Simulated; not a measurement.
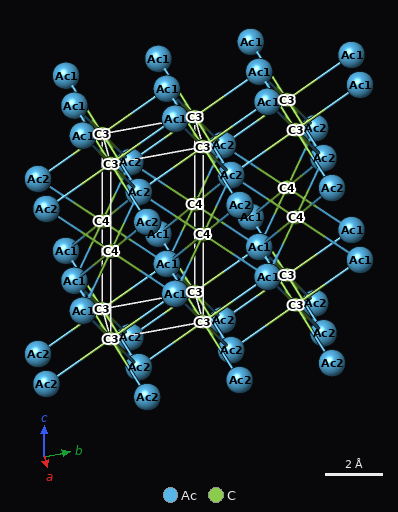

Starting structure of crystalline AcC (built on the antiNiAs type) (coarse preliminary run). The picture is a ball-and-stick view of the cell of the calculation, repeated 1 × 2 × 1 with one cell outlined, seen from a free direction.

Case: volume 22.381 Å^3/atom.

The calculation used DFT PBE, scalar-relativistic, plane waves, PAW.

The input:
```yaml
crystal:
  lattice:
    - [3.9919549936, 0.0, 0.0]
    - [-1.9959774968, 3.4571344352, 0.0]
    - [0.0, 0.0, 6.4869211272]
  atoms:
    - { symbol: Ac, position: [0.3333333333, 0.6666666667, 0.25] }
    - { symbol: Ac, position: [0.6666666667, 0.3333333333, 0.75] }
    - { symbol: C, position: [0.0, 0.0, 0.0] }
    - { symbol: C, position: [0.0, 0.0, 0.5] }
basis:
  ecutwfc: 600
  ecutrho_ratio: 5
kpoints:
  mp_grid: { grid: [6, 6, 4] }
hamiltonian:
  xc: pbe
scf:
  occupations: { method: gaussian, width: 0.05 }
output:
  forces: true
  stress: true
  eigenvalues: true
relax:
  f_tol: 0.01
  max_steps: 40
  cell: { stress_tol: 0.1, fix: [volume] }
```

Predict the outcome.

No atom moves by more than 0.005 Å relative to the cell. The drawn cell changes at constant volume: a = b 3.992 → 3.971 Å (−0.5 %), c 6.487 → 6.554 Å (+1.0 %). The space group stays P6_3/mmc (No. 194). After 1 accepted move (2 points after the start) the energy has fallen by 0.5 meV per atom. All forces vanish by symmetry, so only the cell relaxes. Pressure: −1.41 GPa at the start and −1.63 GPa at the end. At 1 point the geometry stayed and the basis and grid were re-selected for the new cell (energy shift of less than 0.05 meV per atom at most each time).

History of the run:

| step | E − E(0), meV/atom | pressure, GPa | note |
| --- | --- | --- | --- |
| 0 | 0.00 | -1.41 |  |
| 1 | -0.53 | -1.63 |  |
| 2 | -0.53 | -1.63 | same geometry, new basis |

Final geometry:

```
Ac C
1.0
     3.97135    0.00000    0.00000
    -1.98568    3.43929    0.00000
     0.00000    0.00000    6.55440
Ac C
2 2
Direct
  0.33333 0.66667 0.25000
  0.66667 0.33333 0.75000
  0.00000 0.00000 0.00000
  0.00000 0.00000 0.50000
```

After the run, drawn alike:

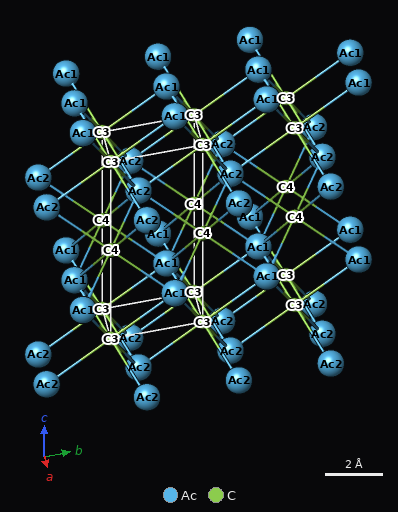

Timing: the PBE fixed-volume relaxation behind this (4 atoms in its input) needed 18 s (wall time) on 2 threads (processor not recorded). The program was a development build.
